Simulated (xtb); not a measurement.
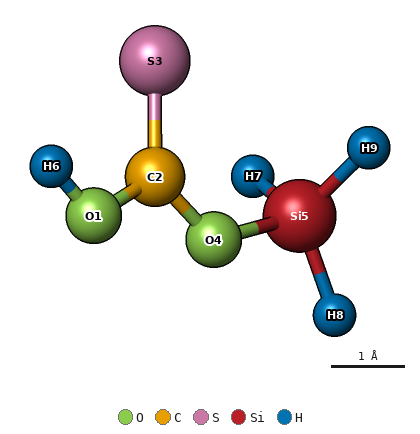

**Figure 1.** The input geometry (ball-and-stick view, seen at a tilt; atoms are numbered from 1 in the order of the input).

## Run report: CH₄O₂SSi, energy and gradient calculation

CH₄O₂SSi, SMILES OC(=S)O[SiH3], computed with GFN2-xTB (xtb 6.7.1 later snapshot).

The geometry comes from this level: GFN2-xTB.

**The input (coord)**
```
$coord
     -3.568218663041      2.411422815851      0.551592158517  o
     -1.353270672367      1.260787475828      0.838320303406  c
      0.378852293465      1.619003960012      3.361690494881  s
     -0.738372688675     -0.149061596710     -1.069547192016  o
      1.897681871610     -1.856561431139     -1.339078829171  si
     -3.955102292536      3.443307766203      2.014882685860  h
      4.051572811198     -0.143562493688     -1.238923344566  h
      1.342007904664     -2.883438607260     -3.823539559739  h
      1.944868332942     -3.701878991836      0.704584385567  h
$end
```

**File xcontrol**
```
$chrg 0
$spin 0
$end
```

Hardware: 1 thread of Arm Neoverse N1, 98 GiB of memory available, shared host.

Run as:
```bash
xtb coord --input xcontrol --gfn 2 --grad > xtb.out 2> xtb.err
```

**Log**
```
* xtb version 6.7.1
   ID    Z sym.   atoms
    1    8 o      1, 4
    2    6 c      2
    3   16 s      3
    4   14 si     5
    5    1 h      6-9

           -------------------------------------------------
          |                Calculation Setup                |
           -------------------------------------------------

          program call               : xtb coord --input xcontrol --gfn 2 --grad
          coordinate file            : coord
          omp threads                :                     1

           -------------------------------------------------
          |                 G F N 2 - x T B                 |
           -------------------------------------------------

      * Hamiltonian:
        H0-scaling (s, p, d)           1.850000    2.230000    2.230000
        zeta-weighting                 0.500000
      * Dispersion:
        s8                             2.700000
        a1                             0.520000
        a2                             5.000000
        s9                             5.000000
      * Repulsion:
        kExp                           1.500000    1.000000
        rExp                           1.000000
      * Coulomb:
        alpha                          2.000000
        third order                    shell-resolved
        anisotropic                    true
        a3                             3.000000
        a5                             4.000000
        cn-shift                       1.200000
        cn-exp                         4.000000
        max-rad                        5.000000

          ...................................................
          :                      SETUP                      :
          :.................................................:
          :  # basis functions                  36          :
          :  # atomic orbitals                  34          :
          :  # shells                           16          :
          :  # electrons                        30          :
          :  max. iterations                   250          :
          :  Hamiltonian                  GFN2-xTB          :
          :  restarted?                      false          :
          :  GBSA solvation                  false          :
          :  PC potential                    false          :
          :  electronic temp.          300.0000000     K    :
          :  accuracy                    1.0000000          :
          :  -> integral cutoff          0.2500000E+02      :
          :  -> integral neglect         0.1000000E-07      :
          :  -> SCF convergence          0.1000000E-05 Eh   :
          :  -> wf. convergence          0.1000000E-03 e    :
          :  Broyden damping             0.4000000          :
          :  net charge                          0          :
          :  unpaired electrons                  0          :
          ...................................................

 iter      E             dE          RMSdq      gap      omega  full diag
   1    -17.3225280 -0.173225E+02  0.863E+00    4.38       0.0  T
   2    -17.4370430 -0.114515E+00  0.544E+00    2.35       1.0  T
   3    -17.4469380 -0.989497E-02  0.320E+00    3.03       1.0  T
   4    -17.4574480 -0.105100E-01  0.153E+00    2.38       1.0  T
   5    -17.4600145 -0.256646E-02  0.462E-01    2.58       1.0  T
   6    -17.4601905 -0.176053E-03  0.123E-01    2.56       1.0  T
   7    -17.4601929 -0.237835E-05  0.509E-02    2.55       1.0  T
   8    -17.4601969 -0.395441E-05  0.154E-02    2.56       2.2  T
   9    -17.4601968  0.759895E-07  0.968E-03    2.56       3.4  T
  10    -17.4601971 -0.275334E-06  0.264E-03    2.56      12.6  T
  11    -17.4601971 -0.167060E-07  0.912E-04    2.56      36.6  T
  12    -17.4601971 -0.172199E-08  0.150E-04    2.56     222.9  T

   *** convergence criteria satisfied after 12 iterations ***

         #    Occupation            Energy/Eh            Energy/eV
      -------------------------------------------------------------
         1        2.0000           -0.8018239             -21.8187
       ...           ...                  ...                  ...
         9        2.0000           -0.5317017             -14.4683
        10        2.0000           -0.5238869             -14.2557
        11        2.0000           -0.4794290             -13.0459
        12        2.0000           -0.4506159             -12.2619
        13        2.0000           -0.4488956             -12.2151
        14        2.0000           -0.4097110             -11.1488
        15        2.0000           -0.3749320             -10.2024 (HOMO)
        16                         -0.2809748              -7.6457 (LUMO)
        17                         -0.2083569              -5.6697
        18                         -0.1983559              -5.3975
        19                         -0.1897221              -5.1626
        20                         -0.1568356              -4.2677
       ...                                ...                  ...
        34                          0.7206762              19.6106
      -------------------------------------------------------------
                  HL-Gap            0.0939572 Eh            2.5567 eV
             Fermi-level           -0.3279534 Eh           -8.9241 eV

 SCC (total)                   0 d,  0 h,  0 min,  0.009 sec
 SCC setup                      ...        0 min,  0.000 sec (  1.532%)
 Dispersion                     ...        0 min,  0.000 sec (  0.835%)
 classical contributions        ...        0 min,  0.000 sec (  0.099%)
 integral evaluation            ...        0 min,  0.001 sec ( 12.684%)
 iterations                     ...        0 min,  0.005 sec ( 58.260%)
 molecular gradient             ...        0 min,  0.002 sec ( 25.091%)
 printout                       ...        0 min,  0.000 sec (  1.358%)

         :::::::::::::::::::::::::::::::::::::::::::::::::::::
         ::                     SUMMARY                     ::
         :::::::::::::::::::::::::::::::::::::::::::::::::::::
         :: total energy             -17.347324555201 Eh    ::
         :: gradient norm              0.000888242669 Eh/a0 ::
         :: HOMO-LUMO gap              2.556705886053 eV    ::
         ::.................................................::
         :: SCC energy               -17.460194194010 Eh    ::
         :: -> isotropic ES            0.058816743034 Eh    ::
         :: -> anisotropic ES         -0.000776507880 Eh    ::
         :: -> anisotropic XC         -0.003754398250 Eh    ::
         :: -> dispersion             -0.006078280221 Eh    ::
         :: repulsion energy           0.112869638810 Eh    ::
         :: add. restraining           0.000000000000 Eh    ::
         :: total charge              -0.000000000000 e     ::
         :::::::::::::::::::::::::::::::::::::::::::::::::::::

           -------------------------------------------------
          |                Property Printout                |
           -------------------------------------------------

    * Orbital Energies and Occupations

         #    Occupation            Energy/Eh            Energy/eV
      -------------------------------------------------------------
         1        2.0000           -0.8018239             -21.8187
       ...           ...                  ...                  ...
         3        2.0000           -0.7333552             -19.9556
         4        2.0000           -0.7211972             -19.6248
         5        2.0000           -0.6500441             -17.6886
         6        2.0000           -0.6137912             -16.7021
         7        2.0000           -0.6044478             -16.4479
         8        2.0000           -0.5995802             -16.3154
         9        2.0000           -0.5317017             -14.4683
        10        2.0000           -0.5238869             -14.2557
        11        2.0000           -0.4794290             -13.0459
        12        2.0000           -0.4506159             -12.2619
        13        2.0000           -0.4488956             -12.2151
        14        2.0000           -0.4097110             -11.1488
        15        2.0000           -0.3749320             -10.2024 (HOMO)
        16                         -0.2809748              -7.6457 (LUMO)
        17                         -0.2083569              -5.6697
        18                         -0.1983559              -5.3975
        19                         -0.1897221              -5.1626
        20                         -0.1568356              -4.2677
        21                         -0.0525547              -1.4301
        22                         -0.0463827              -1.2621
        23                         -0.0101445              -0.2760
        24                          0.0004768               0.0130
        25                          0.0015492               0.0422
        26                          0.0582109               1.5840
       ...                                ...                  ...
        34                          0.7206762              19.6106
      -------------------------------------------------------------
                  HL-Gap            0.0939572 Eh            2.5567 eV
             Fermi-level           -0.3279534 Eh           -8.9241 eV

     #   Z          covCN         q      C6AA      α(0)
     1   8          1.683    -0.347    19.834     6.013
     2   6          2.795     0.349    21.072     7.520
     3  16          1.061    -0.394   156.389    21.150
     4   8          1.649    -0.330    19.539     5.967
     5  14          3.675     0.530    96.593    18.832
     6   1          0.805     0.346     0.597     1.214
     7   1          0.920    -0.049     4.067     3.154
     8   1          0.921    -0.058     4.292     3.240
     9   1          0.920    -0.049     4.067     3.154

 Mol. C6AA /au·bohr⁶  :       1791.834973
 Mol. C8AA /au·bohr⁸  :      66095.537338
 Mol. α(0) /au        :         70.242188

Wiberg/Mayer (AO) data.
largest (>0.10) Wiberg bond orders for each atom

 ---------------------------------------------------------------------------
     #   Z sym  total        # sym  WBO       # sym  WBO       # sym  WBO
 ---------------------------------------------------------------------------
     1   8      2.225 --     2      1.154     6      0.859     3      0.140
     2   6      3.917 --     3      1.554     4      1.220     1      1.154
     3  16      1.880 --     2      1.554     1      0.140     4      0.119
     4   8      2.366 --     2      1.220     5      0.887     3      0.119
     5  14      3.651 --     7      0.901     9      0.901     8      0.900
                             4      0.887
     6   1      0.880 --     1      0.859
     7   1      0.998 --     5      0.901
     8   1      0.996 --     5      0.900
     9   1      0.998 --     5      0.901
 ---------------------------------------------------------------------------

Topologies differ in total number of bonds
Writing topology from bond orders to xtbtopo.mol

molecular dipole:
                 x           y           z       tot (Debye)
 q only:        0.124      -0.420      -0.633
   full:       -0.214      -0.187      -0.571       1.621
molecular quadrupole (traceless):
                xx          xy          yy          xz          yz          zz
 q only:        2.720      -5.803       2.806      -6.159       1.370      -5.526
  q+dip:        1.986      -3.531       3.723      -6.299      -0.426      -5.710
   full:        2.335      -4.750       3.946      -7.193       0.275      -6.281

           -------------------------------------------------
          | TOTAL ENERGY              -17.347324555201 Eh   |
          | GRADIENT NORM               0.000888242669 Eh/α |
          | HOMO-LUMO GAP               2.556705886053 eV   |
           -------------------------------------------------

------------------------------------------------------------------------
------------------------------------------------------------------------
 total:
 *  cpu-time:     0 d,  0 h,  0 min,  0.021 sec
 * ratio c/w:     0.999 speedup
 SCF:
 *  cpu-time:     0 d,  0 h,  0 min,  0.009 sec
 * ratio c/w:     0.998 speedup
```

**Standard error**
```
normal termination of xtb
```

**Summary**

| quantity | value |
| --- | --- |
| outcome | converged |
| electrons treated | 30 |
| total energy | −17.347325 hartree |
| dispersion energy | −0.006078 hartree |
| basis functions | 36 |
| largest force | 0.033 eV/Å |
| HOMO | −10.20 eV |
| LUMO | −7.65 eV |
| dipole moment | 1.62 D |
| peak memory | 0.073 GiB |
